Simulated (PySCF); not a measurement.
**NMR shielding calculation, with input and output: C$_{6}$H$_{3}$F$_{3}$**

The run: NMR shielding calculation of C$_{6}$H$_{3}$F$_{3}$ (1,2,3-trifluorobenzene). Method and program: GIAO PBE0/pcSseg-1 NMR shielding, non-relativistic, gas phase (PySCF 2.14.0).

The geometry comes from this level: PBE0-D3(BJ)/def2-SVP. Figures and captions count atoms from 1; the log counts them from 0 in places.

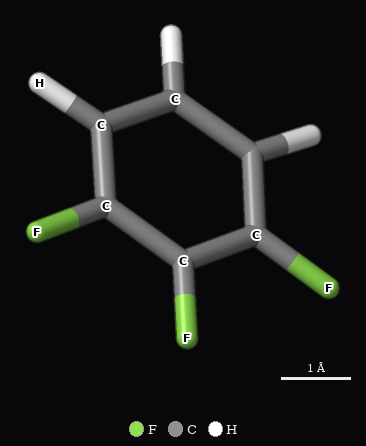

Figure 1. The input geometry (stick view, seen at a tilt). Bond lengths as drawn: C–C 1.39 Å, C–F 1.32 to 1.33 Å and C–H 1.09 Å.

Summary

| quantity | value |
| --- | --- |
| outcome | converged |
| total energy | −529.343426 hartree |
| HOMO | −7.61 eV |
| LUMO | −0.67 eV |
| dipole moment | 2.75 D |
| isotropic shielding, F | 313.0 to 345.6 ppm |
| isotropic shielding, C | 24.5 to 67.1 ppm |
| isotropic shielding, H | 24.2 to 24.2 ppm |
| hardware | 1 CPU thread, shared host |
| wall time | 17 s |
| peak memory | 1 GiB |

Input
```
{"job": {"kind": "nmr", "xc": "PBE0", "basis": "pcSseg-1", "pop": false}, "charge": 0, "multiplicity": 1}
F     -2.152253     1.600269     0.164341
C     -1.110936     0.784529     0.079465
C     -1.294413    -0.585202    -0.058942
C     -0.178916    -1.415823    -0.146335
C      1.108709    -0.885783    -0.097060
C      1.272442     0.486426     0.041119
F      2.484944     1.019425     0.089121
C      0.169332     1.334825     0.131889
F      0.333414     2.640141     0.264590
H     -2.312438    -0.975628    -0.096266
H     -0.315440    -2.493169    -0.255278
H      1.997780    -1.514508    -0.163946
```

The first line tells a small driver script what to run in PySCF; the rest is the geometry in Å.

Launch command:
```bash
OMP_NUM_THREADS=1 python <driver script> task.json out
```

The program's output
```
coarse grid: 11640 points
cycle   1  E = -529.1832409771  dE =  1.729e+00  |g| = 7.158e-01  |ddm| = 3.525e+00
cycle   2  E = -529.0604682726  dE =  1.228e-01  |g| = 1.094e+00  |ddm| = 1.341e+00
cycle   3  E = -529.2705506552  dE = -2.101e-01  |g| = 9.415e-02  |ddm| = 8.780e-01
cycle   4  E = -529.2724302991  dE = -1.880e-03  |g| = 4.250e-02  |ddm| = 1.246e-01
cycle   5  E = -529.2728561460  dE = -4.258e-04  |g| = 1.329e-02  |ddm| = 4.616e-02
cycle   6  E = -529.2728922117  dE = -3.607e-05  |g| = 3.811e-03  |ddm| = 1.440e-02
cycle   7  E = -529.2728957300  dE = -3.518e-06  |g| = 8.486e-04  |ddm| = 3.663e-03
final grid: 118176 points
cycle   8  E = -529.3434149168  dE = -3.597e-05  |g| = 7.222e-03  |ddm| = 3.583e-02
cycle   9  E = -529.3434037455  dE =  1.117e-05  |g| = 1.098e-02  |ddm| = 1.452e-02
cycle  10  E = -529.3434262201  dE = -2.247e-05  |g| = 9.692e-04  |ddm| = 8.958e-03
cycle  11  E = -529.3434263969  dE = -1.768e-07  |g| = 1.662e-04  |ddm| = 1.046e-03
cycle  12  E = -529.3434264004  dE = -3.446e-09  |g| = 1.035e-04  |ddm| = 2.271e-04
cycle  13  E = -529.3434264031  dE = -2.693e-09  |g| = 2.531e-05  |ddm| = 1.068e-04
cycle  14  E = -529.3434264032  dE = -1.593e-10  |g| = 4.835e-06  |ddm| = 2.397e-05
```

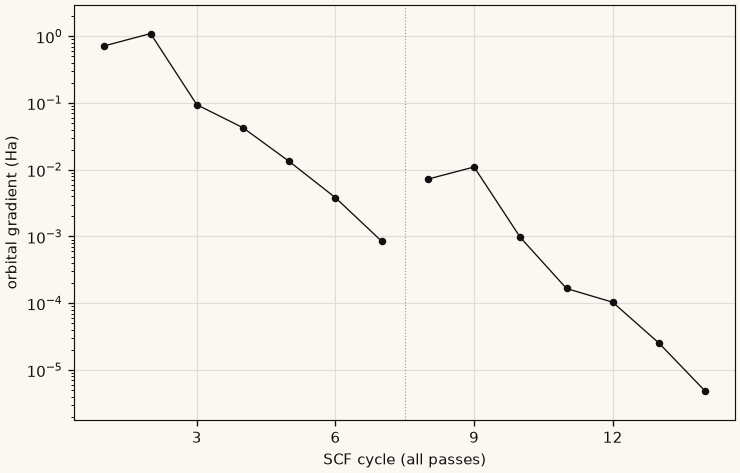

Figure 2. Convergence of the self-consistent field: orbital gradient against the SCF cycle. The dotted line marks the change from a coarse to the final integration grid. The first 7 cycles use a coarse grid, the final grid takes over at cycle 8, and the field converges after 14 cycles in all.

```
converged SCF energy = -529.3434264032

GIAO shielding tensors (ppm)
atom      isotropic    diamagn.    paramagn.     s11        s22        s33       span
  0 F      313.001     473.892    -160.891    240.310    275.114    423.580    183.270
  1 C       24.532     253.132    -228.600    -40.596     22.790     91.401    131.997
  2 C       67.113     257.099    -189.986    -16.390     53.542    164.187    180.578
  3 C       56.830     254.924    -198.094    -48.045     38.986    179.549    227.594
  4 C       67.108     257.102    -189.993    -16.428     53.598    164.155    180.583
  5 C       24.600     253.115    -228.515    -40.409     22.776     91.431    131.840
  6 F      313.044     473.904    -160.860    240.404    275.156    423.571    183.167
  7 C       36.630     250.870    -214.240     -4.284     16.575     97.598    101.881
  8 F      345.634     470.077    -124.443    271.667    288.808    476.426    204.759
  9 H       24.229      29.551      -5.322     20.775     25.005     26.906      6.131
 10 H       24.162      29.897      -5.734     20.732     25.486     26.269      5.537
 11 H       24.227      29.551      -5.323     20.774     25.002     26.905      6.131
```

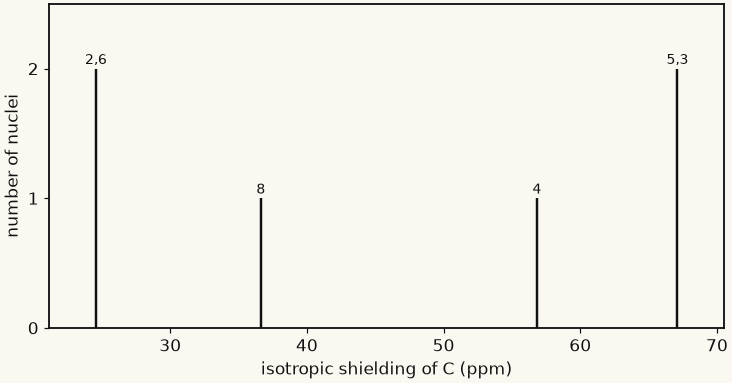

Figure 3. Isotropic shieldings of the carbon nuclei in this fixed geometry, labelled by atom number; shielding grows to the right, so chemical shift grows to the left. The least shielded is C2 (24.5 ppm), the most shielded C3 (67.1 ppm).

Hardware: one thread of Arm Neoverse V2. The machine was shared with other jobs.
